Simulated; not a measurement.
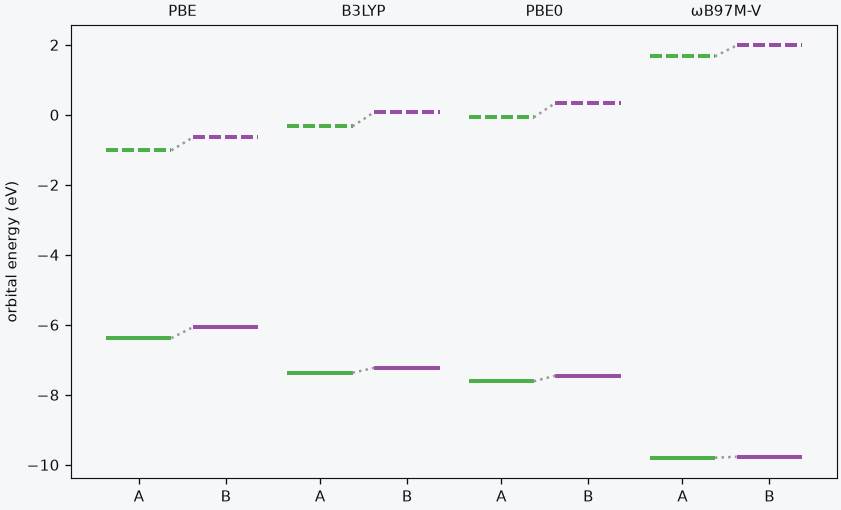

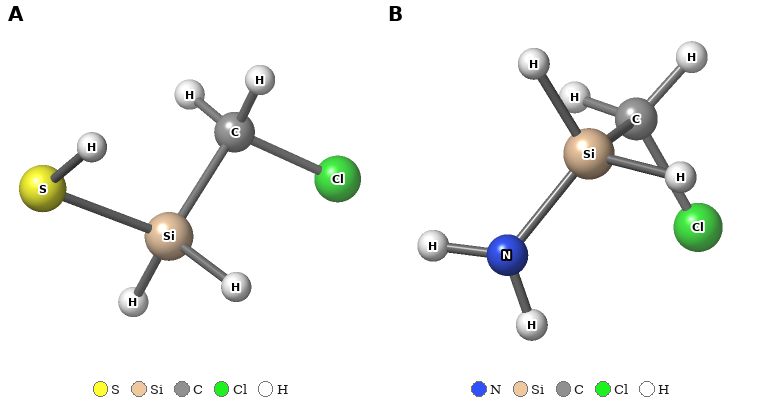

One change: A, CH₅ClSSi (SMILES S[SiH2]CCl), becomes B, CH₆ClNSi (SMILES N[SiH2]CCl). SH on Si is replaced by NH₂. HOMO (solid) and LUMO (dashed) computed in def2-TZVPP at PBE0-D4/def2-TZVP geometries, both minima by their frequencies, gas phase. Empty levels above zero depend strongly on the basis.

### What does the change do to HOMO and LUMO?

PBE: the HOMO rises by 0.32 eV, the LUMO rises by 0.37 eV, and the separation goes from 5.36 to 5.42 eV. B3LYP: the HOMO rises by 0.14 eV, the LUMO rises by 0.41 eV, and the separation goes from 7.04 to 7.31 eV. PBE0: the HOMO rises by 0.16 eV, the LUMO rises by 0.41 eV, and the separation goes from 7.54 to 7.79 eV. ωB97M-V: the HOMO rises by 0.03 eV, the LUMO rises by 0.31 eV, and the separation goes from 11.47 to 11.75 eV.

### Do the functionals agree on the effect?

They agree on the direction for both levels; the HOMO shift lies between 0.03 and 0.32 eV and the LUMO shift between 0.31 and 0.41 eV, while the separations themselves differ by up to 6.3 eV between functionals.

Caveats: one conformer of each flexible molecule.
